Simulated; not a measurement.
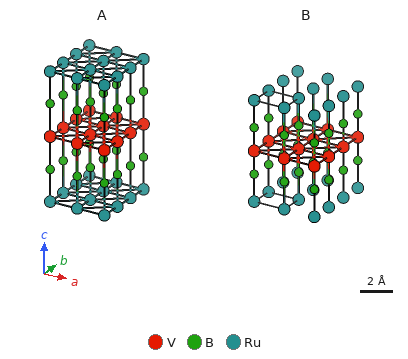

Two geometries of crystalline VB2Ru (a generated structure, set up in P6/mmm) (coarse preliminary run), drawn at one scale. One is the start of a relaxation, the other its converged end. The picture is a ball-and-stick view of the cell of the calculation, repeated 2 × 3 × 1 with one cell outlined, seen slightly off an axis.

Theory: DFT PBE, scalar-relativistic, plane waves, PAW. (plane-wave cutoff 420 eV; k-point mesh 6 × 6 × 4; occupations gaussian; smearing width 0.1 eV; collinear spin; cell and atoms relaxed; force threshold 0.04 eV/Å; at most 70 steps)

Question: Which one is relaxed?

Answer: Structure A is the relaxed one. The energy falls by 7.869 eV per cell of the calculation in 10 accepted moves (13 points after the start). Largest force component: 6.2 eV/Å at the start, 0.01 eV/Å at the end. Pressure: 53.00 GPa at the start and −0.20 GPa at the end. The line search rejected the trial step at point 6 of the run. At 2 points the geometry stayed and the basis and grid were re-selected for the new cell (energy shift of 0.180 eV per cell of the calculation at most each time). The largest moves relative to the cell, 0.19 Å, are those of B atoms. V and Ru stay in place. The drawn cell changes as follows: a = b 2.875 → 2.589 Å (−9.9 %), c 6.577 → 8.444 Å (+28.4 %); the volume changes by +4.1 %. Near-neighbour distances that change, for instance: B–V 1.510 → 2.133 Å, B–Ru 1.778 → 2.090 Å, Ru–Ru 2.875 → 2.589 Å, V–V 2.875 → 2.589 Å. The space group stays P6/mmm (No. 191). The program noted that the starting moments weren't kept. The run may lie on a higher electronic state than the lowest, so the end point isn't shown to be the ground-state structure. Cost: 86 s on 1 thread of Arm Neoverse V1, on a shared host, peak memory 0.35 GiB.
